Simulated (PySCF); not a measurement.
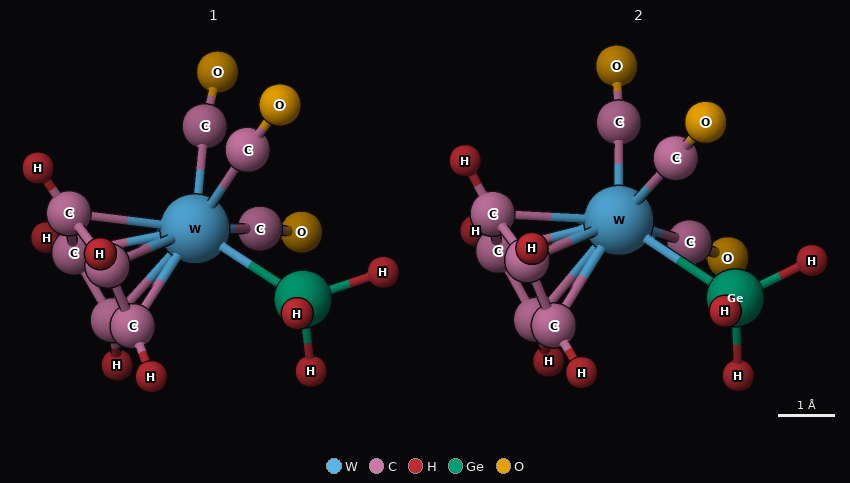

Two geometries of C$_{8}$H$_{8}$GeO$_{3}$W, drawn at one scale. One is the start of a relaxation, the other its converged end. A ball-and-stick model, seen at a tilt.

These are results of PBE0-D3(BJ)/def2-SVP geometry optimisation, gas phase in PySCF 2.14.0, density-fitted response routines, not measurements. 

**Which geometry has the lower energy?**

Structure 2 is the relaxed one. The start comes from GFN2-xTB. Its atoms were then displaced at random by about 0.03 Å. The largest move after the best rigid fit is that of an O atom, 0.48 Å. Largest moves by element: O 0.48 Å, C 0.26 Å, H 0.23 Å, W 0.15 Å, Ge 0.13 Å. Some distances before and after: Ge–W 2.501 → 2.676 Å, C–C 1.570 → 1.422 Å, C–W 2.251 → 2.384 Å, C–W 2.246 → 2.368 Å. Bond angles that change, for instance: W–C–H 133.9° → 121.8°, W–C–H 133.0° → 121.6°, C–C–H 135.1° → 125.6°. The energy falls by 2.041 eV in 13 geometry steps.

Run time: the PBE0-D3(BJ)/def2-SVP geometry optimisation behind this (21 atoms in its input) took 8.2 min of wall time on 2 threads of Intel Xeon at 2.8 GHz, with a peak memory of 1.9 GiB. The host was shared, so the time is rough.
